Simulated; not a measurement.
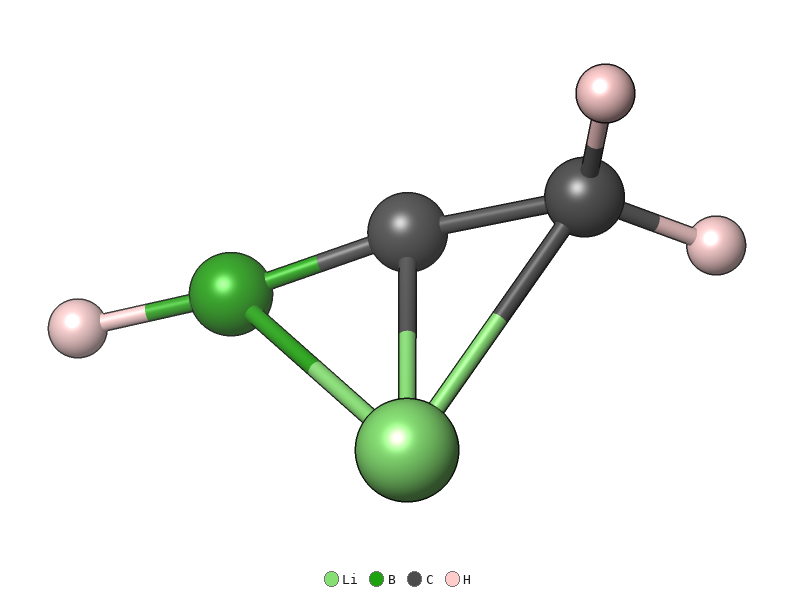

State: neutral, doublet. The geometry was computed by an optimisation with PBE0-D4/def2-TZVP. No frequency run is at hand to confirm it as a minimum. Level of theory: UKS PBE0-D4/def2-TZVPP.

**Estimate the ⟨S²⟩ of the determinant.**

0.768.

**Estimate the HOMO energy (Kohn–Sham orbital).**

−4.87 eV.

**Estimate the dispersion correction.**

−8.0 kJ/mol.

Cost: the PBE0-D4/def2-TZVPP run behind this (7 atoms in its input) took 3 s on 2 threads of Intel Xeon Platinum 8223CL. The host was shared, so the time is rough. The program was a development build.
